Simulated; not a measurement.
**Geometry relaxation of CH9BOSi (part 2 of 2)**

CH9BOSi; RKS PBE/def2-SVP. The input holds or restrains some coordinates. It belongs to a series of runs on one base structure; here: pulled along the bonds that form and break, towards end B.

Geometry of the input (Å):
```
B  0.0000  0.0000  0.0000
C  0.0000  0.0000  1.9500
H  -0.9996  -0.3092  2.3205
H  0.7676  -0.7111  2.3205
H  0.2320  1.0203  2.3205
H  1.0305  0.0000  -0.5950
H  -1.0305  0.0000  -0.5950
O  -0.2190  -1.6079  0.5392
Si -0.8631  -2.8547  -0.3844
H  -0.0648  -4.0627  -0.1970
H  -2.2382  -3.1111  0.0341
H  -0.8470  -2.4754  -1.7942
H  -0.1495  -1.0979  1.5797
```

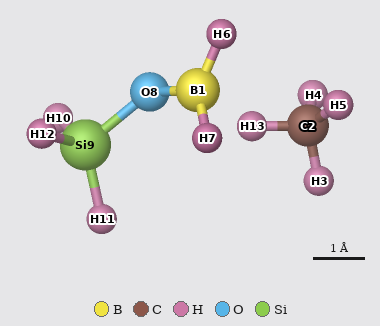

*The geometry at step 7 of the log (ball-and-stick view, seen at an oblique angle; atoms are numbered from 1 in the order of the input).*

**Trajectory as extended XYZ, continued**
```
13
Properties=species:S:1:pos:R:3:forces:R:3 step=2 energy=-11766.50096
B    -0.0123   -0.1244   -0.1492   -0.4645  -3.0907   2.8345
C     0.0032    0.0453    2.1320   -0.4700   0.2984  -1.5188
H    -1.0209   -0.2929    2.3535   -0.5418   0.5204   1.1687
H     0.7938   -0.6991    2.3557    0.8596   0.2692   1.3673
H     0.2401    1.0563    2.3730    0.3571   0.9386   0.3169
H     1.0608    0.0100   -0.6194    0.8107   0.7291  -0.0992
H    -1.0691    0.0290   -0.6276   -0.9405   1.5042  -0.4664
O    -0.1993   -1.6301    0.3604    0.9969   0.6324   0.8162
Si   -0.8801   -2.8941   -0.4258   -0.0119  -0.0945  -0.2012
H    -0.0566   -4.0818   -0.1975    0.2924  -0.7615   0.0645
H    -2.2552   -3.1163    0.0375   -0.7135  -0.2479   0.1707
H    -0.8494   -2.4751   -1.8190   -0.1704  -0.0711  -1.0926
H    -0.1367   -1.0366    1.7253   -0.0040  -0.6267  -3.3605
13
Properties=species:S:1:pos:R:3:forces:R:3 step=3 energy=-11766.18865
B    -0.0247   -0.2519   -0.2733   -0.2476  -2.6830   1.4453
C    -0.0006    0.0602    2.2798   -0.4931  -1.3077  -0.0615
H    -1.0391   -0.2844    2.3891   -0.7846   0.6012   1.8922
H     0.8133   -0.6972    2.3950    0.9565   0.3808   2.1515
H     0.2483    1.0845    2.3719    0.4106   1.1854  -0.6081
H     1.0784    0.0276   -0.6206    0.4843   0.7304   0.0505
H    -1.0935    0.0619   -0.6386   -0.7907   1.4590  -0.4012
O    -0.1623   -1.6364    0.1692    1.7199   1.8339   1.2933
Si   -0.8910   -2.9157   -0.4540   -0.5429  -1.0046  -1.0197
H    -0.0529   -4.0956   -0.1969    0.1814  -0.6387   0.0888
H    -2.2670   -3.1201    0.0415   -0.5300  -0.1715   0.2121
H    -0.8574   -2.4834   -1.8448   -0.4178  -0.4888  -1.2650
H    -0.1330   -0.9592    1.8806    0.0541   0.1036  -3.7783
13
Properties=species:S:1:pos:R:3:forces:R:3 step=4 energy=-11767.04126
B    -0.0272   -0.3438   -0.3602   -0.1358  -0.5405   0.2711
C    -0.0039    0.0678    2.3899   -0.1710  -1.1181   1.0107
H    -1.0641   -0.2597    2.5126   -0.1904   0.9195   2.2959
H     0.8361   -0.6831    2.5255    0.4133   0.9338   2.5373
H     0.2590    1.1252    2.3161   -0.0004  -0.1708  -1.1715
H     1.0896    0.0666   -0.6074   -0.0653   0.4827   0.1377
H    -1.1126    0.1226   -0.6391    0.0418   0.6825  -0.0576
O    -0.0829   -1.6698   -0.0053    1.5686   1.2801   1.3465
Si   -0.9056   -2.9543   -0.5085   -0.6964  -1.2234  -0.9316
H    -0.0550   -4.1261   -0.1991    0.0073  -0.4652   0.0090
H    -2.2797   -3.1257    0.0508   -0.2053  -0.0159   0.1395
H    -0.8912   -2.5293   -1.9116   -0.5556  -0.7362  -1.0656
H    -0.1441   -0.9000    1.9351   -0.0109  -0.0286  -4.5213
13
Properties=species:S:1:pos:R:3:forces:R:3 step=5 energy=-11768.70379
B    -0.0206   -0.3538   -0.3696   -0.0126  -1.0434  -0.2396
C    -0.0040    0.0681    2.4304   -0.4186  -2.6534   0.6459
H    -1.0637   -0.2122    2.6961    0.5723   1.0436   1.8339
H     0.8420   -0.6383    2.7153   -0.2350   1.2888   1.9452
H     0.2549    1.1186    2.2543   -0.0747  -0.2551  -0.8763
H     1.0847    0.1088   -0.5998   -0.1393   0.4291   0.2827
H    -1.1042    0.1596   -0.6349    0.1916   0.2725   0.2018
O    -0.0014   -1.7153   -0.1217    0.7071   1.2546   0.7424
Si   -0.9247   -3.0077   -0.5704   -0.0360  -0.1420  -0.3288
H    -0.0644   -4.1663   -0.2094   -0.1258  -0.4043  -0.1063
H    -2.2874   -3.1278    0.0562   -0.0199   0.0377   0.0216
H    -0.9388   -2.5972   -1.9870   -0.5719  -0.7849  -0.8106
H    -0.1540   -0.8461    1.8396    0.1629   0.9567  -3.3118
13
Properties=species:S:1:pos:R:3:forces:R:3 step=6 energy=-11770.04355
B    -0.0112   -0.3699   -0.3723    0.2778  -1.1500  -0.5984
C    -0.0088    0.0387    2.4421   -0.5620  -2.6137   0.5120
H    -1.0441   -0.1522    2.8763    1.0789   0.7955   0.6991
H     0.8371   -0.5754    2.8998   -0.7021   1.1660   0.6614
H     0.2427    1.0863    2.2073   -0.0960  -0.2748  -0.3741
H     1.0783    0.1547   -0.5646   -0.2088   0.3110   0.3345
H    -1.0937    0.1745   -0.6042    0.1967  -0.0239   0.2995
O     0.0798   -1.7528   -0.2365    0.0853   1.3630   0.5512
Si   -0.9299   -3.0370   -0.6146    0.2440   0.1610  -0.2051
H    -0.0835   -4.2052   -0.2257   -0.1986  -0.3038  -0.1616
H    -2.2835   -3.1170    0.0581    0.1350   0.1231  -0.0281
H    -0.9972   -2.6834   -2.0558   -0.5197  -0.7459  -0.5071
H    -0.1675   -0.7710    1.6888    0.2694   1.1926  -1.1833
13
Properties=species:S:1:pos:R:3:forces:R:3 step=7 energy=-11770.70567
B     0.0136   -0.3839   -0.3706    0.3214  -0.7264  -0.5333
C    -0.0209    0.0090    2.4408   -0.4501  -1.3462   0.7834
H    -1.0015   -0.0846    3.0057    0.8520   0.3886  -0.1299
H     0.8151   -0.4992    3.0096   -0.5323   0.6395  -0.1131
H     0.2238    1.0522    2.1721   -0.0576  -0.1580  -0.1189
H     1.0782    0.2193   -0.4847   -0.2514   0.0534   0.2341
H    -1.0769    0.1713   -0.5335    0.1762  -0.1708   0.1701
O     0.1395   -1.7662   -0.3084   -0.2191   0.9421   0.1580
Si   -0.9103   -3.0450   -0.6638    0.1441   0.0726  -0.2524
H    -0.1241   -4.2608   -0.2708   -0.1291  -0.0909  -0.1560
H    -2.2481   -3.0818    0.0517    0.2107   0.1984  -0.0387
H    -1.0892   -2.8371   -2.1430   -0.2298  -0.4558  -0.0012
H    -0.1808   -0.7028    1.5938    0.1648   0.6535  -0.0023
13
Properties=species:S:1:pos:R:3:forces:R:3 step=8 energy=-11770.88832
B     0.0182   -0.3871   -0.3452    0.2504  -0.6312  -0.2496
C    -0.0210    0.0021    2.4374   -0.1105  -0.4993   0.8945
H    -0.9650   -0.0274    3.0401    0.3267   0.1260  -0.2572
H     0.8098   -0.3984    3.0762   -0.2597   0.3080  -0.2704
H     0.1989    1.0310    2.1044    0.0021  -0.0499  -0.0671
H     1.0606    0.2619   -0.3610   -0.2030  -0.1010   0.0563
H    -1.0782    0.1509   -0.4637    0.0572  -0.0893   0.0079
O     0.1468   -1.7693   -0.3262   -0.1009   0.6668  -0.3002
Si   -0.8938   -3.0481   -0.7224   -0.0995  -0.0676  -0.1828
H    -0.1617   -4.3078   -0.3560   -0.0481   0.0505  -0.0262
H    -2.2065   -2.9929    0.0332    0.1721   0.0817  -0.0797
H    -1.1525   -3.0067   -2.2186    0.0127  -0.0421   0.2836
H    -0.1373   -0.7181    1.6007    0.0005   0.2475   0.1907
13
Properties=species:S:1:pos:R:3:forces:R:3 step=9 energy=-11770.93434
B     0.0375   -0.3514   -0.3616   -0.0965  -0.8632  -0.3276
C    -0.0396   -0.0847    2.4296    0.0356   0.1110  -0.0159
H    -0.9797   -0.1136    3.0068   -0.0677   0.0027   0.0364
H     0.8137   -0.3572    3.0766    0.0319   0.0249   0.0267
H     0.1156    0.9325    2.0139   -0.0213  -0.1220   0.0983
H     1.0444    0.3167   -0.3455    0.1503   0.1239   0.0320
H    -1.0781    0.1509   -0.4553    0.0650  -0.0614   0.0294
O     0.2034   -1.7283   -0.4066   -0.0166   0.6543  -0.2308
Si   -0.8750   -3.0033   -0.6970   -0.0415  -0.0415  -0.0428
H    -0.1988   -4.2718   -0.2635   -0.0093   0.0701   0.0215
H    -2.1551   -2.8018    0.0625   -0.0219   0.0055   0.0499
H    -1.1746   -3.0716   -2.1652    0.0100  -0.0057  -0.0390
H    -0.0952   -0.8261    1.6044   -0.0179   0.1013   0.3620
13
Properties=species:S:1:pos:R:3:forces:R:3 step=10 energy=-11770.93904
B     0.0433   -0.3452   -0.3708   -0.0589  -0.7995  -0.3001
C    -0.0434   -0.1024    2.4223    0.0142   0.0956   0.0361
H    -0.9855   -0.1465    2.9957   -0.0631   0.0038   0.0298
H     0.8113   -0.3491    3.0762    0.0535   0.0176   0.0482
H     0.0926    0.9133    2.0002   -0.0188  -0.0767   0.0756
H     1.0477    0.3317   -0.3519    0.0989   0.0823   0.0190
H    -1.0766    0.1510   -0.4550    0.0800  -0.0655   0.0201
O     0.2162   -1.7205   -0.4193   -0.0199   0.6631  -0.2348
Si   -0.8747   -2.9897   -0.6881   -0.0401  -0.0591  -0.0365
H    -0.2079   -4.2550   -0.2349   -0.0015   0.0508   0.0200
H    -2.1497   -2.7668    0.0732   -0.0288   0.0134   0.0473
H    -1.1779   -3.0791   -2.1538    0.0067  -0.0039  -0.0479
H    -0.0771   -0.8514    1.6051   -0.0223   0.0781   0.3232
13
Properties=species:S:1:pos:R:3:forces:R:3 step=11 energy=-11770.94846
B     0.0555   -0.3318   -0.3932    0.0999  -0.6903  -0.3154
C    -0.0395   -0.1586    2.4085    0.2081  -0.1181   0.1991
H    -1.0132   -0.2991    2.9259    0.1807  -0.0136  -0.0468
H     0.8086   -0.2428    3.1357   -0.3629   0.0169  -0.2501
H    -0.0177    0.8546    1.9518    0.0056  -0.1909   0.0349
H     1.0508    0.3714   -0.3760   -0.0253  -0.0330   0.0074
H    -1.0734    0.1404   -0.4538    0.0330  -0.0192   0.0351
O     0.2468   -1.7022   -0.4669   -0.0714   0.6438  -0.2259
Si   -0.8907   -2.9482   -0.6745   -0.0018  -0.0216   0.0467
H    -0.2571   -4.1986   -0.1386   -0.0253   0.0253  -0.0205
H    -2.1493   -2.6331    0.0914    0.0167  -0.0148  -0.0514
H    -1.1882   -3.1080   -2.1388   -0.0045   0.0004   0.0285
H     0.0859   -0.9536    1.6273   -0.0528   0.4149   0.5583
13
Properties=species:S:1:pos:R:3:forces:R:3 step=12 energy=-11770.95275
B     0.0530   -0.3340   -0.3923    0.0882  -0.7505  -0.1983
C    -0.0326   -0.1474    2.4081   -0.0114   0.0007   0.2285
H    -0.9959   -0.3056    2.9304    0.0320   0.0017  -0.0086
H     0.8064   -0.2359    3.1252   -0.0286   0.0091  -0.0057
H    -0.0203    0.8630    1.9592   -0.0047  -0.0078   0.0007
H     1.0532    0.3587   -0.3720    0.0034   0.0015  -0.0243
H    -1.0719    0.1447   -0.4445    0.0090  -0.0072  -0.0119
O     0.2351   -1.7069   -0.4442   -0.0711   0.6376  -0.2790
Si   -0.8935   -2.9566   -0.6740   -0.0136   0.0112   0.0041
H    -0.2607   -4.2092   -0.1475   -0.0125   0.0085  -0.0010
H    -2.1696   -2.6599    0.0660    0.0092   0.0009  -0.0003
H    -1.1772   -3.0978   -2.1413    0.0081  -0.0157  -0.0068
H     0.0924   -0.9227    1.6259   -0.0079   0.1101   0.3025
```

**Key numbers**

- outcome: converged under the restraints of the input
- total energy: −11770.9528 eV
- mean-field energy: −11770.9528 eV
- largest force (length of the vector) at the end, held atoms and coordinates included: 0.781 eV/Å
- hardware: 2 threads of AMD EPYC (Zen 5), 32 GiB of memory available, shared host
- wall time: 8.7 s (CPU time 17 s)
- peak memory: 0.16 GiB
